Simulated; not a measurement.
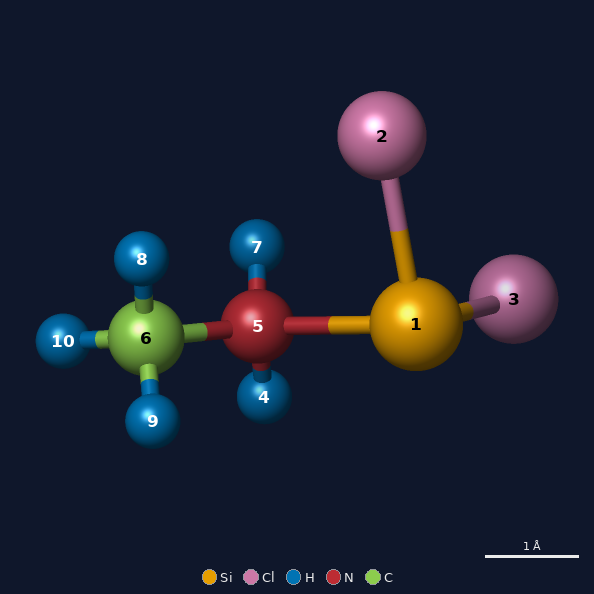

The view is orthographic, and the bar gives the scale. The computed structure is the end point of a PBE0-D4/def2-TZVP optimisation.

Write Cartesian coordinates in Å in the frame of the picture: x to the right, y up, z towards the viewer, origin at the mean of the atomic positions.

```xyz
10
CH5Cl2NSi
Si   1.70  -0.17   0.59
Cl   1.33   1.88   1.12
Cl   2.76   0.10  -1.25
H    0.05  -0.95  -1.13
N   -0.02  -0.19  -0.46
C   -1.23  -0.31   0.37
H   -0.03   0.67  -1.00
H   -1.28   0.54   1.04
H   -1.16  -1.22   0.96
H   -2.13  -0.35  -0.25
```

Timing: the PBE0-D4/def2-TZVP run behind this (10 atoms in its input) took 15 s (wall time) on 8 threads of AMD EPYC 9R45. The host was shared, so the time is rough. The program was a development build.
